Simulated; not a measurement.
## Run report: SiNH$_{7}$, nudged elastic band

The run: nudged elastic band of SiNH$_{7}$. Method and program: RKS PBE-D4/def2-SVP.

It belongs to a series of runs on one base structure; here: band between the two ends. Figures and captions count atoms from 1; the log counts them from 0 in places.

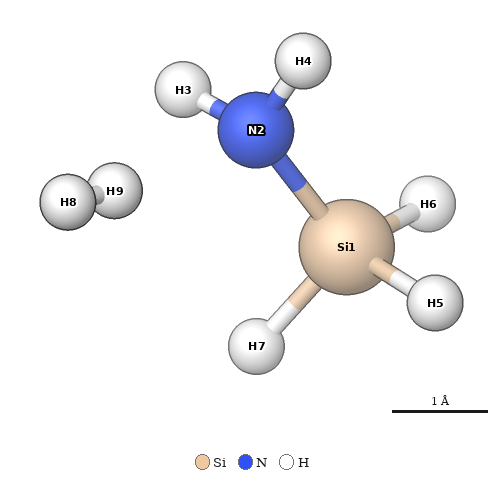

Fig. 1: The starting structure (ball-and-stick view, seen at a tilt; atoms are numbered from 1 in the order of the input). Bond lengths as drawn: H–H 0.77 Å, H–N 1.02 Å, H–Si 1.50 to 1.52 Å and N–Si 1.75 Å.

### Input file
```yaml
crystal:
  periodic: [false, false, false]
  atoms:
    - { symbol: Si, position_ang: [-0.257511, 0.557452, -0.013594] }
    - { symbol: "N", position_ang: [0.047347, -0.091393, 1.585665] }
    - { symbol: H, position_ang: [-0.756423, -0.43074, 2.123272] }
    - { symbol: H, position_ang: [0.672532, 0.433869, 2.204779] }
    - { symbol: H, position_ang: [1.07665, 0.817849, -0.657553] }
    - { symbol: H, position_ang: [-1.046542, 1.84944, -0.08425] }
    - { symbol: H, position_ang: [-1.02587, -0.480824, -0.784931] }
    - { symbol: H, position_ang: [1.652769, -2.911086, 1.980276] }
    - { symbol: H, position_ang: [1.286247, -2.246767, 1.825836] }
basis:
  gaussian: { orbitals: def2-SVP }
hamiltonian:
  xc: pbe
  dispersion: d4
neb:
  order_check: false
  images: 7
  f_tol: 0.03
  max_iterations: 60
  final_atoms:
    - { symbol: Si, position_ang: [0.45819557, 0.0814376, -0.39696368] }
    - { symbol: "N", position_ang: [-0.11471499, -0.66695329, 2.32245307] }
    - { symbol: H, position_ang: [-1.12292776, -0.72411007, 2.52165104] }
    - { symbol: H, position_ang: [0.26788218, -0.00510828, 3.01166676] }
    - { symbol: H, position_ang: [0.76081676, 0.47528696, -1.83082756] }
    - { symbol: H, position_ang: [0.3034495, 1.36892376, 0.3595147] }
    - { symbol: H, position_ang: [-0.81111421, -0.71850754, -0.44919425] }
    - { symbol: H, position_ang: [1.63617159, -0.72641818, 0.06515448] }
    - { symbol: H, position_ang: [0.27144037, -1.58675097, 2.57604545] }
  initial_path:
    images:
      - { positions_ang: [[-0.257511, 0.557452, -0.013594], [0.047347, -0.091393, 1.585665], [-0.756423, -0.43074, 2.123272], [0.672532, 0.433869, 2.204779], [1.07665, 0.817849, -0.657553], [-1.046542, 1.84944, -0.08425], [-1.02587, -0.480824, -0.784931], [1.652769, -2.911086, 1.980276], [1.286247, -2.246767, 1.825836]] }
      - { positions_ang: [[-0.19352047, 0.4423837, -0.00120846], [0.03408151, -0.10456778, 1.73737114], [-0.78742772, -0.44375477, 2.26400733], [0.72114323, 0.34459149, 2.34163216], [1.15150865, 0.65519117, -0.60386198], [-0.96051563, 1.7188767, -0.14244463], [-0.93792614, -0.62078743, -0.73417006], [1.47270435, -2.51832026, 1.59406301], [1.14915123, -1.97581282, 1.7241115]] }
      - { positions_ang: [[-0.12952995, 0.32731541, 0.01117707], [0.02081602, -0.11774257, 1.88907729], [-0.81843244, -0.45676954, 2.40474265], [0.76975445, 0.25531398, 2.47848531], [1.2263673, 0.49253334, -0.55017097], [-0.87448926, 1.58831341, -0.20063925], [-0.84998228, -0.76075085, -0.68340912], [1.2926397, -2.12555453, 1.20785001], [1.01205546, -1.70485864, 1.62238699]] }
      - { positions_ang: [[-0.06553942, 0.21224711, 0.02356261], [0.00755052, -0.13091735, 2.04078343], [-0.84943716, -0.46978431, 2.54547798], [0.81836568, 0.16603647, 2.61533847], [1.30122595, 0.3298755, -0.49647995], [-0.7884629, 1.45775011, -0.25883388], [-0.76203842, -0.90071428, -0.63264818], [1.11257506, -1.73278879, 0.82163702], [0.87495969, -1.43390446, 1.52066249]] }
      - { positions_ang: [[-0.00154889, 0.09717881, 0.03594814], [-0.00571497, -0.14409214, 2.19248958], [-0.88044188, -0.48279908, 2.68621331], [0.86697691, 0.07675896, 2.75219162], [1.3760846, 0.16721767, -0.44278893], [-0.70243653, 1.32718682, -0.3170285], [-0.67409456, -1.04067771, -0.58188724], [0.93251041, -1.34002306, 0.43542403], [0.73786392, -1.16295028, 1.41893799]] }
      - { positions_ang: [[0.11338722, 0.09324351, -0.07227981], [-0.03296497, -0.27480742, 2.22498045], [-0.94106335, -0.54312683, 2.64507274], [0.71720323, 0.05629215, 2.81706041], [1.22226764, 0.24423499, -0.78979859], [-0.45096502, 1.33762106, -0.1478927], [-0.70834948, -0.96013517, -0.54871399], [1.1084257, -1.18662184, 0.34285664], [0.62125803, -1.26890045, 1.70821485]] }
      - { positions_ang: [[0.22832334, 0.08930821, -0.18050777], [-0.06021498, -0.40552271, 2.25747132], [-1.00168482, -0.60345458, 2.60393217], [0.56742954, 0.03582534, 2.88192919], [1.06845068, 0.32125232, -1.13680824], [-0.19949352, 1.34805529, 0.0212431], [-0.74260439, -0.87959262, -0.51554075], [1.284341, -1.03322062, 0.25028925], [0.50465214, -1.37485062, 1.99749172]] }
      - { positions_ang: [[0.34325945, 0.08537291, -0.28873573], [-0.08746499, -0.536238, 2.2899622], [-1.06230629, -0.66378233, 2.56279161], [0.41765586, 0.01535853, 2.94679797], [0.91463372, 0.39826964, -1.4838179], [0.05197799, 1.35848953, 0.1903789], [-0.7768593, -0.79905008, -0.4823675], [1.4602563, -0.8798194, 0.15772187], [0.38804626, -1.4808008, 2.28676858]] }
      - { positions_ang: [[0.45819557, 0.0814376, -0.39696368], [-0.11471499, -0.66695329, 2.32245307], [-1.12292776, -0.72411007, 2.52165104], [0.26788218, -0.00510828, 3.01166676], [0.76081676, 0.47528696, -1.83082756], [0.3034495, 1.36892376, 0.3595147], [-0.81111421, -0.71850754, -0.44919425], [1.63617159, -0.72641818, 0.06515448], [0.27144037, -1.58675097, 2.57604545]] }
```

Hardware: 2 threads of Arm Neoverse V2, 24 GiB of memory available, shared host.

Run as:
```bash
dft run input.yaml --threads 2 --pin off --max-ram 3072MiB --backend cpu --events-out ev --progress --plain --runs-dir out
```

### What the program printed
```
Engine: dft, aarch64-unknown-linux-gnu
Functional definition: PBE
  parameter kappa = 0.804
  parameter beta = 0.06672455060314922
  exchange = pbe_x(kappa = kappa, mu = beta*pi^2/3)
  correlation = pbe_c(beta = beta)
774 factors; their error is unknown
mean field evaluation 1: about -9464.1639 eV, gradient 5.8e1 eV
mean field evaluation 2: about -9439.3981 eV, gradient 1.1e2 eV
mean field evaluation 4: about -9471.1513 eV, gradient 2.2e0 eV
mean field evaluation 8: about -9471.1721 eV, gradient 1.9e-2 eV
mean field evaluation 16: about -9471.1248 eV, gradient 5.1e-5 eV
mean field -9471.12478894 eV, -348.0574162345 hartree, gradient 5.1e-5 eV, S^2 0.000000; 0 other end points of the search recorded, 0 dependent functions left out
the calculation of the forces begins
reference -9471.12482495 eV, -348.0574175578 hartree; 14, 14 occupied and 53, 53 virtual orbitals, 774 factors
774 factors; their error is unknown
mean field -9471.11754379 eV, -348.0571499804 hartree, gradient 4.0e-5 eV, S^2 0.000000; 0 other end points of the search recorded, 0 dependent functions left out
[... from here on the field's lines of each further geometry are left out, up to the last ...]
NEB iter   1: max|band force component| = 5.662e0 eV/Å  barrier→ = 3.2788 eV  barrier← = 3.2691 eV  Δτ_max = 0.2000 Å  (211 SCF iters)
NEB iter   2: max|band force component| = 2.129e0 eV/Å  barrier→ = 1.9473 eV  barrier← = 1.9375 eV  Δτ_max = 0.2000 Å  (178 SCF iters)
NEB iter   3: max|band force component| = 5.259e0 eV/Å  barrier→ = 1.4498 eV  barrier← = 1.4401 eV  Δτ_max = 0.1000 Å  (194 SCF iters)
NEB iter   4: max|band force component| = 9.546e-1 eV/Å  barrier→ = 1.2986 eV  barrier← = 1.2889 eV  Δτ_max = 0.0621 Å  (176 SCF iters)
NEB iter   5: max|band force component| = 6.344e-1 eV/Å  barrier→ = 1.2631 eV  barrier← = 1.2533 eV  CI = image 5  Δτ_max = 0.2000 Å  (177 SCF iters)
NEB iter   6: max|band force component| = 1.151e0 eV/Å  barrier→ = 1.6523 eV  barrier← = 1.6425 eV  CI = image 5  Δτ_max = 0.1019 Å  (182 SCF iters)
NEB iter   7: max|band force component| = 1.263e0 eV/Å  barrier→ = 1.7189 eV  barrier← = 1.7091 eV  CI = image 5  Δτ_max = 0.1011 Å  (178 SCF iters)
NEB iter   8: max|band force component| = 6.151e-1 eV/Å  barrier→ = 1.6787 eV  barrier← = 1.6689 eV  CI = image 5  Δτ_max = 0.0982 Å  (172 SCF iters)
NEB iter   9: max|band force component| = 2.743e-1 eV/Å  barrier→ = 1.6716 eV  barrier← = 1.6618 eV  CI = image 5  Δτ_max = 0.0473 Å  (180 SCF iters)
NEB iter  10: max|band force component| = 1.511e-1 eV/Å  barrier→ = 1.6650 eV  barrier← = 1.6552 eV  CI = image 5  Δτ_max = 0.0234 Å  (174 SCF iters)
NEB iter  11: max|band force component| = 1.015e-1 eV/Å  barrier→ = 1.6626 eV  barrier← = 1.6528 eV  CI = image 5  Δτ_max = 0.0324 Å  (175 SCF iters)
NEB iter  12: max|band force component| = 1.031e-1 eV/Å  barrier→ = 1.6616 eV  barrier← = 1.6518 eV  CI = image 5  Δτ_max = 0.0161 Å  (169 SCF iters)
NEB iter  13: max|band force component| = 7.819e-2 eV/Å  barrier→ = 1.6603 eV  barrier← = 1.6505 eV  CI = image 5  Δτ_max = 0.0299 Å  (151 SCF iters)
NEB iter  14: max|band force component| = 5.289e-2 eV/Å  barrier→ = 1.6599 eV  barrier← = 1.6501 eV  CI = image 5  Δτ_max = 0.0138 Å  (163 SCF iters)
NEB iter  15: max|band force component| = 3.490e-2 eV/Å  barrier→ = 1.6598 eV  barrier← = 1.6500 eV  CI = image 5  Δτ_max = 0.0322 Å  (152 SCF iters)
NEB iter  16: max|band force component| = 6.192e-2 eV/Å  barrier→ = 1.6602 eV  barrier← = 1.6505 eV  CI = image 5  Δτ_max = 0.0161 Å  (161 SCF iters)
NEB iter  17: max|band force component| = 4.226e-2 eV/Å  barrier→ = 1.6596 eV  barrier← = 1.6498 eV  CI = image 5  Δτ_max = 0.0104 Å  (158 SCF iters)
NEB iter  18: max|band force component| = 2.552e-2 eV/Å  barrier→ = 1.6594 eV  barrier← = 1.6497 eV  CI = image 5  Δτ_max = 0.0079 Å  (130 SCF iters)
the calculation of the forces begins
reference -9470.96613578 eV, -348.0515858384 hartree; 14, 14 occupied and 53, 53 virtual orbitals, 774 factors
774 factors; their error is unknown
mean field evaluation 1056: about -9469.4395 eV, gradient 2.3e-5 eV
mean field -9469.43947930 eV, -347.9954822477 hartree, gradient 2.3e-5 eV, S^2 0.000000; 1 other end points of the search recorded, 0 dependent functions left out
the calculation of the forces begins
reference -9469.43951337 eV, -347.9954834997 hartree; 14, 14 occupied and 53, 53 virtual orbitals, 774 factors
NEB iter  19: max|band force component| = 2.305e-2 eV/Å  barrier→ = 1.6593 eV  barrier← = 1.6495 eV  CI = image 5  Δτ_max = 0.0000 Å  (196 SCF iters)
```

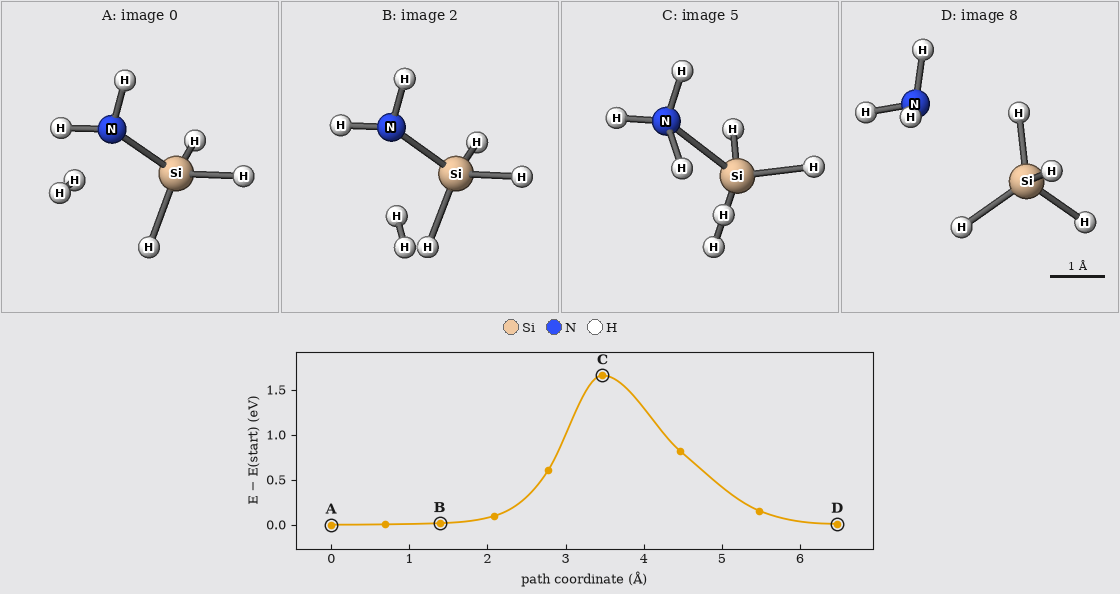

Fig. 2: Images of the last band (counted from 0; ball-and-stick, seen at a tilt) above the energy along the path; the line is a cubic interpolation that uses the forces. The highest image is number 5, 1.659 eV above the start and 1.650 eV above the end (the climbing image); the end lies 0.010 eV above the start. The path is 6.48 Å long. The band converged in 19 iterations.

```
Total energy: -9469.56967793 eV, -348.0002669589 hartree
Atom 0 at     0.107128    -0.041252     0.101552 Å, force    -0.003995    -0.004171     0.001760 eV/Å
Atom 1 at     0.097390    -0.310061     2.014548 Å, force     0.014355     0.013710     0.005109 eV/Å
Atom 2 at    -0.823886    -0.389834     2.474093 Å, force    -0.000930    -0.005536    -0.005079 eV/Å
Atom 3 at     0.676593     0.358692     2.545301 Å, force    -0.007058     0.002167     0.004212 eV/Å
Atom 4 at     1.379884     0.430024    -0.544689 Å, force     0.001305    -0.000893    -0.000976 eV/Å
Atom 5 at    -0.694986     1.267768     0.191180 Å, force     0.000934    -0.000330    -0.001420 eV/Å
Atom 6 at    -0.817672    -0.919958    -0.691036 Å, force    -0.002160     0.002197     0.000550 eV/Å
Atom 7 at     1.040625    -1.622516     0.512850 Å, force     0.005575    -0.002141    -0.013040 eV/Å
Atom 8 at     0.684123    -1.275066     1.575702 Å, force    -0.008026    -0.005003     0.008885 eV/Å
Dipole moment:    -0.140202     0.162106     0.642821 e Å
this run last wrote the band of iteration 19 to [file]; this run last wrote the band within `neb.f_tol` of iteration 18 to [file]
```

### The last band as extended XYZ (Å, eV, eV/Å)
```
9
Properties=species:S:1:pos:R:3:forces:R:3 image=0 energy=-9471.22896
Si   -0.2575    0.5575   -0.0136    0.0059   0.0141  -0.0189
N     0.0473   -0.0914    1.5857   -0.0101  -0.0029   0.0228
H    -0.7564   -0.4307    2.1233    0.0229   0.0086  -0.0051
H     0.6725    0.4339    2.2048   -0.0179  -0.0097  -0.0127
H     1.0767    0.8178   -0.6576   -0.0085  -0.0072   0.0040
H    -1.0465    1.8494   -0.0843    0.0029  -0.0198   0.0024
H    -1.0259   -0.4808   -0.7849    0.0055   0.0151   0.0085
H     1.6528   -2.9111    1.9803   -0.0148   0.0291  -0.0067
H     1.2862   -2.2468    1.8258    0.0141  -0.0272   0.0056
9
Properties=species:S:1:pos:R:3:forces:R:3 image=1 energy=-9471.22546
Si   -0.2127    0.4710    0.0571   -0.0008   0.0016  -0.0010
N    -0.0195   -0.0186    1.7283    0.0003  -0.0009  -0.0017
H    -0.8569   -0.2982    2.2473    0.0016  -0.0022  -0.0016
H     0.5809    0.5522    2.3302    0.0013  -0.0018  -0.0017
H     1.1635    0.6353   -0.5257   -0.0015   0.0027  -0.0023
H    -0.9632    1.7627   -0.1902   -0.0013   0.0022   0.0017
H    -0.9631   -0.6239   -0.6490   -0.0016   0.0027  -0.0022
H     1.6589   -2.8218    1.5613    0.0012  -0.0027   0.0062
H     1.2613   -2.1610    1.6202    0.0008  -0.0016   0.0026
9
Properties=species:S:1:pos:R:3:forces:R:3 image=2 energy=-9471.21255
Si   -0.1694    0.3860    0.1513   -0.0025   0.0066  -0.0019
N    -0.0558    0.0209    1.8607   -0.0012   0.0003   0.0001
H    -0.9159   -0.2126    2.3646    0.0010  -0.0026  -0.0040
H     0.5334    0.6209    2.4447   -0.0007   0.0026  -0.0046
H     1.2338    0.5063   -0.3750   -0.0041   0.0077  -0.0038
H    -0.9033    1.6560   -0.2232   -0.0039   0.0078   0.0006
H    -0.8886   -0.7578   -0.5086   -0.0056   0.0082  -0.0027
H     1.5987   -2.6592    1.0778    0.0096  -0.0189   0.0140
H     1.2163   -2.0629    1.3871    0.0074  -0.0118   0.0023
9
Properties=species:S:1:pos:R:3:forces:R:3 image=3 energy=-9471.13317
Si   -0.1142    0.2801    0.2193   -0.0384   0.0657   0.0075
N    -0.0387   -0.0428    1.9419   -0.0201   0.0384  -0.0130
H    -0.9075   -0.2357    2.4468   -0.0099   0.0160  -0.0014
H     0.5847    0.5288    2.5176   -0.0177   0.0297  -0.0027
H     1.2928    0.4148   -0.2951   -0.0237   0.0284   0.0452
H    -0.8631    1.5359   -0.1517   -0.0332   0.0624  -0.0619
H    -0.7962   -0.8748   -0.4632   -0.0237   0.0357   0.0424
H     1.4088   -2.2681    0.7030    0.0919  -0.1610   0.0183
H     1.0827   -1.8402    1.2609    0.0750  -0.1154  -0.0344
9
Properties=species:S:1:pos:R:3:forces:R:3 image=4 energy=-9470.62529
Si   -0.0246    0.1316    0.2098   -0.2650   0.3845   0.2316
N     0.0274   -0.1618    1.9755   -0.1399   0.2750  -0.0770
H    -0.8601   -0.2950    2.4681   -0.0778   0.1389  -0.0274
H     0.6520    0.4318    2.5291   -0.0533   0.0896  -0.0077
H     1.3323    0.3649   -0.4126   -0.0995  -0.0955   0.2782
H    -0.7941    1.3980    0.0358   -0.1845   0.3086  -0.2671
H    -0.7631   -0.9370   -0.5611    0.0966   0.0275   0.2652
H     1.1767   -1.8690    0.6193    0.2736  -0.5015   0.1789
H     0.9029   -1.5656    1.3157    0.4497  -0.6269  -0.5748
9
Properties=species:S:1:pos:R:3:forces:R:3 image=5 energy=-9469.56964
Si    0.1071   -0.0413    0.1016   -0.0040  -0.0042   0.0018
N     0.0974   -0.3101    2.0145    0.0144   0.0137   0.0051
H    -0.8239   -0.3898    2.4741   -0.0009  -0.0055  -0.0051
H     0.6766    0.3587    2.5453   -0.0071   0.0022   0.0042
H     1.3799    0.4300   -0.5447    0.0013  -0.0009  -0.0010
H    -0.6950    1.2678    0.1912    0.0009  -0.0003  -0.0014
H    -0.8177   -0.9200   -0.6910   -0.0022   0.0022   0.0006
H     1.0406   -1.6225    0.5129    0.0056  -0.0021  -0.0130
H     0.6841   -1.2751    1.5757   -0.0080  -0.0050   0.0089
9
Properties=species:S:1:pos:R:3:forces:R:3 image=6 energy=-9470.41309
Si    0.2496   -0.0855   -0.1165    0.1245  -0.0552  -0.1786
N     0.0226   -0.4290    2.1575   -0.0826  -0.0660   0.1144
H    -0.8709   -0.4948    2.6591   -0.0475  -0.0452   0.1502
H     0.6323    0.2427    2.6435   -0.0387  -0.0583   0.0761
H     1.2897    0.5252   -1.0343   -0.0723   0.0471  -0.4116
H    -0.4734    1.1958    0.3030    0.1795  -0.0669   0.0785
H    -0.8346   -0.8346   -0.8550   -0.0128   0.0396  -0.1130
H     1.1274   -1.2873    0.3206    0.0875   0.2363  -0.1414
H     0.5065   -1.3347    2.1014   -0.1375  -0.0313   0.4254
9
Properties=species:S:1:pos:R:3:forces:R:3 image=7 energy=-9471.07159
Si    0.3594    0.0078   -0.3241    0.0447   0.0304  -0.0918
N    -0.1277   -0.5836    2.2647   -0.0637  -0.0501   0.0509
H    -0.9687   -0.6180    2.8538   -0.0410  -0.0384   0.0818
H     0.5039    0.1080    2.6938   -0.0589  -0.0403   0.0148
H     1.0773    0.5159   -1.5545   -0.0898  -0.0206  -0.2315
H    -0.0872    1.2580    0.3768    0.1612   0.0191   0.0172
H    -0.8345   -0.7875   -0.7763    0.0033  -0.0010   0.0404
H     1.3767   -0.9133    0.2917    0.1075   0.1557   0.0007
H     0.3502   -1.4893    2.3535   -0.0632  -0.0547   0.1175
9
Properties=species:S:1:pos:R:3:forces:R:3 image=8 energy=-9471.21918
Si    0.4582    0.0814   -0.3970    0.0002  -0.0002   0.0004
N    -0.1147   -0.6670    2.3225   -0.0004  -0.0006   0.0017
H    -1.1229   -0.7241    2.5217    0.0004   0.0034   0.0002
H     0.2679   -0.0051    3.0117    0.0027  -0.0017  -0.0005
H     0.7608    0.4753   -1.8308    0.0000   0.0003  -0.0002
H     0.3034    1.3689    0.3595   -0.0022  -0.0004  -0.0003
H    -0.8111   -0.7185   -0.4492    0.0013  -0.0018   0.0000
H     1.6362   -0.7264    0.0652    0.0008   0.0018   0.0004
H     0.2714   -1.5868    2.5760   -0.0028  -0.0007  -0.0016
```

### Key numbers

```json
{"quantity": "outcome", "value": "converged"}
{"quantity": "highest image above the start", "value": "1.659 eV"}
{"quantity": "highest image above the end", "value": "1.649 eV"}
{"quantity": "wall time", "value": "83 s (CPU time 2.6 min)"}
{"quantity": "peak memory", "value": "0.11 GiB"}
```

### Notes

Whether the highest image is a saddle point, and of what order, was not checked.
